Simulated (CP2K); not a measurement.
# CH2O2 (formic acid) at AM1

Aim: the vertical ionisation energy of CH2O2 (formic acid) at AM1, from 2 runs. 

The results are computed with CP2K 2026.2.

3 further runs of the same task are left out: 2 that didn't finish, 1 set aside as unsound or not needed.

## (1) The structure to begin with

CH2O2 has 5 atoms, charge 0, and is taken as a singlet. SMILES: `O=CO`. The shape is that of a GFN2-xTB optimisation. This is one conformer, not always the lowest.

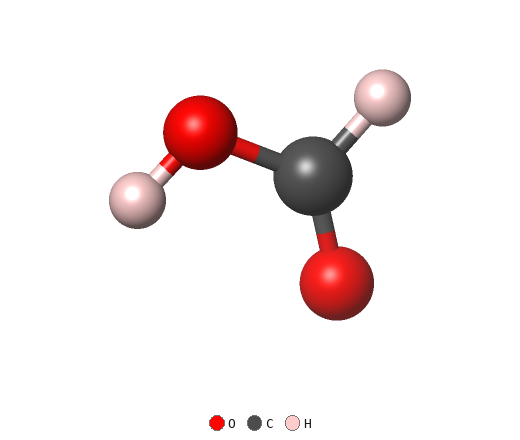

The structure, seen from a chosen angle (oxygen red, carbon dark grey, hydrogen pink).

## (2) Energy and forces at AM1

job.inp

```
&FORCE_EVAL
  METHOD QUICKSTEP
  &DFT
    CHARGE 0
    MULTIPLICITY 1
    &QS
      METHOD AM1
      EPS_DEFAULT 1.0E-10
      &SE
        &COULOMB
          CUTOFF [angstrom] 50
          RC_RANGE [angstrom] 0
        &END
        &EXCHANGE
          CUTOFF [angstrom] 50
          RC_RANGE [angstrom] 0
        &END
      &END
    &END
    &POISSON
      PERIODIC NONE
      POISSON_SOLVER ANALYTIC
    &END
    &SCF
      SCF_GUESS ATOMIC
      EPS_SCF 1.0E-07
      MAX_SCF 50
      &OT ON
        MINIMIZER DIIS
        PRECONDITIONER FULL_ALL
      &END
      &OUTER_SCF
        EPS_SCF 1.0E-07
        MAX_SCF 8
      &END
    &END
    &PRINT
      &MOMENTS
        PERIODIC F
        REFERENCE COM
        MAX_MOMENT 1
      &END
      &MO_CUBES
        NLUMO 5
        NHOMO -1
        WRITE_CUBE F
      &END
      &HIRSHFELD OFF
      &END
    &END
  &END
  &SUBSYS
    &CELL
      ABC [angstrom] 11.4 12.3 11.9
      PERIODIC NONE
    &END
    &COORD
      UNIT bohr
      O     -0.7519598    -0.8346542     2.2805782
      C     -0.4399282    -0.6596089     0.0551233
      O      0.8496398     1.1430764    -1.0967970
      H     -1.1903196    -1.9900517    -1.3573336
      H      1.5325679     2.3412384     0.1184291
    &END
    &TOPOLOGY
      &CENTER_COORDINATES
      &END
    &END
  &END
  &PRINT
    &FORCES ON
    &END
  &END
&END
&GLOBAL
  PROJECT job
  RUN_TYPE ENERGY_FORCE
  PRINT_LEVEL MEDIUM
&END
```

On the command line:

```console
$ OMP_NUM_THREADS=1 cp2k.psmp -i job.inp > job.out 2>&1
```

Output:

```text
CP2K| version string:                                       CP2K version 2026.2
 CP2K| Input file name                                                   job.inp

 GLOBAL| Basis set file name                                           BASIS_SET
 GLOBAL| Potential file name                                           POTENTIAL
 GLOBAL| Coordinate file name                                      __STD_INPUT__
 GLOBAL| Method name                                                        CP2K
 GLOBAL| Project name                                                        job
 GLOBAL| Run type                                                   ENERGY_FORCE
 GLOBAL| FFT library                                                       FFTW3
 GLOBAL| Diagonalization library                                       ScaLAPACK
 GLOBAL| Global print level                                               MEDIUM
 GLOBAL| Total number of message passing processes                             1
 GLOBAL| Number of threads for this process                                    1
 GLOBAL| CPU model name                          AMD EPYC 7R43 64-Core Processor

 CELL| Volume [angstrom^3]:                                          1668.618000
 CELL| Vector a [angstrom]:      11.400     0.000     0.000   |a| =    11.400000
 CELL| Vector b [angstrom]:       0.000    12.300     0.000   |b| =    12.300000
 CELL| Vector c [angstrom]:       0.000     0.000    11.900   |c| =    11.900000
 CELL| Angle (b,c), alpha [degree]:                                    90.000000
 CELL| Angle (a,c), beta  [degree]:                                    90.000000
 CELL| Angle (a,b), gamma [degree]:                                    90.000000
 CELL| Numerically orthorhombic:                                             YES
 CELL| Periodicity                                                          NONE

 GENERATE|  Preliminary Number of Bonds generated:                             0
 GENERATE|  Achieved consistency in connectivity generation.

                                   2008 - 2015

 SEMIEMPIRICAL|                             Coulomb Integral cutoff/taper values
 SEMIEMPIRICAL| Cutoff [a.u.]                                             94.486
 SEMIEMPIRICAL| Taper  [a.u.]                                             94.486
 SEMIEMPIRICAL| Range  [a.u.]                                              0.000

 SEMIEMPIRICAL|                            Exchange Integral cutoff/taper values
 SEMIEMPIRICAL| Cutoff [a.u.]                                             94.486
 SEMIEMPIRICAL| Taper  [a.u.]                                             94.486
 SEMIEMPIRICAL| Range  [a.u.]                                              0.000

 ATOMIC KIND INFORMATION

  1. Atomic kind: O                                     Number of atoms:       2

     Orbital Basis Set                                             Oxygen_STO-6G

       Number of orbital shell sets:                                           2
       Number of orbital shells:                                               2
       Number of primitive Cartesian functions:                               12
       Number of Cartesian basis functions:                                    4
       Number of spherical basis functions:                                    4
       Norm type:                                                              2

     AE Potential information for                                         Oxygen
       Gaussian exponent of the core charge distribution:               3.753049
       Electronic configuration (s p d ...):                       2   4   0   0

  2. Atomic kind: C                                     Number of atoms:       1

     Orbital Basis Set                                             Carbon_STO-6G

       Number of orbital shell sets:                                           2
       Number of orbital shells:                                               2
       Number of primitive Cartesian functions:                               12
       Number of Cartesian basis functions:                                    4
       Number of spherical basis functions:                                    4
       Norm type:                                                              2

     AE Potential information for                                         Carbon
       Gaussian exponent of the core charge distribution:               3.373250
       Electronic configuration (s p d ...):                       2   2   0   0

  3. Atomic kind: H                                     Number of atoms:       2

     Orbital Basis Set                                           Hydrogen_STO-6G

       Number of orbital shell sets:                                           1
       Number of orbital shells:                                               1
       Number of primitive Cartesian functions:                                6
       Number of Cartesian basis functions:                                    1
       Number of spherical basis functions:                                    1
       Norm type:                                                              2

     AE Potential information for                                       Hydrogen
       Gaussian exponent of the core charge distribution:              12.500000
       Electronic configuration (s p d ...):                       1   0   0   0

 MOLECULE KIND INFORMATION

 All atoms are their own molecule, skipping detailed information

 TOTAL NUMBERS AND MAXIMUM NUMBERS

  Total number of            - Atomic kinds:                                   3
                             - Atoms:                                          5
                             - Shell sets:                                     8
                             - Shells:                                         8
                             - Primitive Cartesian functions:                 48
                             - Cartesian basis functions:                     14
                             - Spherical basis functions:                     14

  Maximum angular momentum of the orbital basis functions:                     1

 MODULE QUICKSTEP: ATOMIC COORDINATES IN ANGSTROM

   Atom Kind Element         X             Y             Z       Z(eff)     Mass
      1    1 O     8      5.211525      5.615400      6.912550   6.0000  15.9994
      2    2 C     6      5.376645      5.708030      5.734890   4.0000  12.0107
      3    1 O     8      6.059055      6.661970      5.125320   6.0000  15.9994
      4    3 H     1      4.979555      5.003990      4.987450   1.0000   1.0079
      5    3 H     1      6.420445      7.296010      5.768390   1.0000   1.0079

 SCF PARAMETERS         Density guess:                                    ATOMIC
                        --------------------------------------------------------
                        max_scf:                                              50
                        max_scf_history:                                       0
                        max_diis:                                              4
                        --------------------------------------------------------
                        eps_scf:                                        1.00E-07
                        eps_scf_history:                                0.00E+00
                        eps_diis:                                       0.00E+00
                        eps_eigval:                                     1.00E-05
                        --------------------------------------------------------
                        level_shift [a.u.]:                             0.000000
                        --------------------------------------------------------
                        Outer loop SCF in use
                        No variables optimised in outer loop
                        eps_scf                                         1.00E-07
                        max_scf                                                8
                        No outer loop optimization
                        step_size                                       5.00E-01

 PW_GRID| Information for grid number                                          1
 PW_GRID| Cutoff [a.u.]                                                      1.0
 PW_GRID| spherical cutoff:                                                   NO
 PW_GRID|   Bounds   1             -4       4                Points:           9
 PW_GRID|   Bounds   2             -6       5                Points:          12
 PW_GRID|   Bounds   3             -6       5                Points:          12
 PW_GRID| Volume element (a.u.^3)   8.689         Volume (a.u.^3)     11260.3926
 PW_GRID| Grid span                                                    FULLSPACE

 POISSON| Solver                                                        ANALYTIC
 POISSON| Periodicity                                                       NONE

 Extrapolation method: initial_guess

 Number of electrons:                                                         18
 Number of occupied orbitals:                                                  9
 Number of molecular orbitals:                                                 9

 Number of orbital functions:                                                 14
 Number of independent orbital functions:                                     14

 SCF WAVEFUNCTION OPTIMIZATION

  ----------------------------------- OT ---------------------------------------
  Minimizer      : DIIS                : direct inversion
                                         in the iterative subspace
                                         using   7 DIIS vectors
                                         safer DIIS on
  Preconditioner : FULL_ALL            : diagonalization, state selective
  Precond_solver : DEFAULT
  stepsize       :    0.15000000                  energy_gap     :    0.08000000
  eps_taylor     :   0.10000E-15                  max_taylor     :             4
  ----------------------------------- OT ---------------------------------------

  Step     Update method      Time    Convergence         Total energy    Change
  ------------------------------------------------------------------------------
     1 OT DIIS     0.15E+00    0.0     0.42525744       -26.0406833368 -2.60E+01
     2 OT DIIS     0.15E+00    0.0     0.31992874       -27.9710931731 -1.93E+00
     3 OT DIIS     0.15E+00    0.0     0.25874209       -28.3646074890 -3.94E-01
     4 OT DIIS     0.15E+00    0.0     0.09868756       -28.6409007943 -2.76E-01
     5 OT DIIS     0.15E+00    0.0     0.11072289       -28.7737598359 -1.33E-01
     6 OT SD       0.15E+00    0.0     0.11414181       -28.8128819063 -3.91E-02
     7 OT DIIS     0.15E+00    0.0     0.15172116       -29.0160217321 -2.03E-01
     8 OT DIIS     0.15E+00    0.0     0.19322260       -28.7915781340  2.24E-01
     9 OT DIIS     0.15E+00    0.0     0.17100195       -28.8792305975 -8.77E-02
    10 OT DIIS     0.15E+00    0.0     0.17840054       -28.8947056485 -1.55E-02
[... 36 lines of this table left out ...]
    47 OT DIIS     0.15E+00    0.0     0.00002214       -29.2868566086 -6.00E-09
    48 OT DIIS     0.15E+00    0.0     0.00002076       -29.2868566119 -3.30E-09
    49 OT DIIS     0.15E+00    0.0     0.00001631       -29.2868566205 -8.60E-09
    50 OT DIIS     0.15E+00    0.0     0.00001477       -29.2868566253 -4.80E-09

  Leaving inner SCF loop after reaching    50 steps.

  Core-core repulsion energy [eV]:                            909.13339217589487
  Core Hamiltonian energy [eV]:                             -1318.14369538616597
  Two-electron integral energy [eV]:                         -775.85118874403611
  Electronic energy [eV]:                                   -1706.06928975818391

  Total energy [eV]:                                         -796.93589758228904

  Atomic reference energy [eV]:                               792.90233690601406
  Heat of formation [kcal/mol]:                               -93.01612627775786

  outer SCF iter =    1 RMS gradient =   0.15E-04 energy =        -29.2868566253

  ----------------------------------- OT ---------------------------------------
  Minimizer      : DIIS                : direct inversion
                                         in the iterative subspace
                                         using   7 DIIS vectors
                                         safer DIIS on
  Preconditioner : FULL_ALL            : diagonalization, state selective
  Precond_solver : DEFAULT
  stepsize       :    0.15000000                  energy_gap     :    0.08000000
  eps_taylor     :   0.10000E-15                  max_taylor     :             4
  ----------------------------------- OT ---------------------------------------

  Step     Update method      Time    Convergence         Total energy    Change
  ------------------------------------------------------------------------------
     1 OT DIIS     0.15E+00    0.0     0.00001927       -29.2868566340 -8.70E-09
     2 OT DIIS     0.15E+00    0.0     0.00001228       -29.2868566397 -5.73E-09
     3 OT DIIS     0.15E+00    0.0     0.00000284       -29.2868566438 -4.07E-09
     4 OT DIIS     0.15E+00    0.0     0.00000064       -29.2868566440 -2.50E-10
     5 OT DIIS     0.15E+00    0.0     0.00000022       -29.2868566440 -1.23E-11
     6 OT DIIS     0.15E+00    0.0     0.00000006       -29.2868566440 -1.63E-12

  *** SCF run converged in     6 steps ***

  Core-core repulsion energy [eV]:                            909.13339217589487
  Core Hamiltonian energy [eV]:                             -1318.14321353523815
  Two-electron integral energy [eV]:                         -775.85215346687880
  Electronic energy [eV]:                                   -1706.06929026867738

  Total energy [eV]:                                         -796.93589809278262

  Atomic reference energy [eV]:                               792.90233690601406
  Heat of formation [kcal/mol]:                               -93.01613805001928

  outer SCF iter =    2 RMS gradient =   0.56E-07 energy =        -29.2868566440
  outer SCF loop converged in   2 iterations or   56 steps

 POPULATION ANALYSIS

  # Atom   Element   Kind        Atomic population                    Net charge
       1      O         1                 6.345256                     -0.345256
       3      O         1                 6.307535                     -0.307535
       2      C         2                 3.728296                      0.271704
       4      H         3                 0.854242                      0.145758
       5      H         3                 0.764670                      0.235330
 # Total charge                          18.000000                      0.000000

 SE_DIPOLE| Dipole type                                             non-periodic
 SE_DIPOLE| Moment [a.u.]          -0.13506973      -0.13601545       0.50883174
 SE_DIPOLE| Moment [Debye]         -0.34331296      -0.34571675       1.29332115
 SE_DIPOLE| Derivative [a.u.]       0.00000000       0.00000000       0.00000000

 *** WARNING in qs_scf_post_se.F:140 :: Printing of MO cube files not ***
 *** implemented for Semi-Empirical method.                           ***

 ENERGY| Total FORCE_EVAL ( QS ) energy [hartree]            -29.286856644035431

 FORCES| Atomic forces [hartree/bohr]
 FORCES|   Atom     x               y               z               |f|
 FORCES|      1 -3.13219289E-03  7.09723393E-03  8.80510164E-02   8.83920972E-02
 FORCES|      2 -1.90880142E-02 -3.84190046E-02 -6.95896267E-02   8.17501581E-02
 FORCES|      3  2.49332983E-02  3.71595733E-02 -5.06189389E-03   4.50347202E-02
 FORCES|      4 -4.10972465E-03 -7.69913082E-03 -1.12506776E-02   1.42388271E-02
 FORCES|      5  1.39663345E-03  1.86132824E-03 -2.14881819E-03   3.16741968E-03
 FORCES| Sum     5.55111512E-16  3.33066907E-16 -3.60822483E-16
 FORCES| Total atomic force                                       7.41131041E-16

 MEMORY| Estimated peak process memory [MiB]                                 187

 -------------------------------------------------------------------------------
 ----                             MULTIGRID INFO                            ----
 -------------------------------------------------------------------------------
 total grid count     :           930              cutoff [a.u.]            1.00

 -------------------------------------------------------------------------------
 -                                                                             -
 -                                T I M I N G                                  -
 -                                                                             -
 -------------------------------------------------------------------------------
 SUBROUTINE                       CALLS  ASD         SELF TIME        TOTAL TIME
                                MAXIMUM       AVERAGE  MAXIMUM  AVERAGE  MAXIMUM
 CP2K                                 1  1.0    0.005    0.005    0.683    0.683
 qs_forces                            1  2.0    0.000    0.000    0.671    0.671
 qs_energies                          1  3.0    0.000    0.000    0.669    0.669
 scf_env_do_scf                       1  4.0    0.000    0.000    0.666    0.666
 scf_env_do_scf_inner_loop           56  5.0    0.005    0.005    0.651    0.651
 qs_scf_new_mos                      56  6.0    0.000    0.000    0.601    0.601
 qs_scf_loop_do_ot                   56  7.0    0.000    0.000    0.600    0.600
 ot_scf_mini                         56  8.0    0.001    0.001    0.574    0.574
 dbcsr_multiply_generic            1200 11.3    0.029    0.029    0.513    0.513
 ot_mini                             56  9.0    0.000    0.000    0.395    0.395
 qs_ot_get_derivative                56 10.0    0.000    0.000    0.307    0.307
 make_m2s                          2400 12.3    0.015    0.015    0.236    0.236
 qs_ot_get_derivative_diag           49 11.0    0.001    0.001    0.221    0.221
 make_images                       2400 13.3    0.040    0.040    0.140    0.140
 multiply_cannon                   1200 12.3    0.083    0.083    0.134    0.134
 -------------------------------------------------------------------------------

 -------------------------------------------------------------------------------
```

It took 1.8 s on 1 thread of AMD EPYC 7R43 (Zen 3), shared host; peak memory 0.18 GiB.

(Part 1 of 2 ends here.)
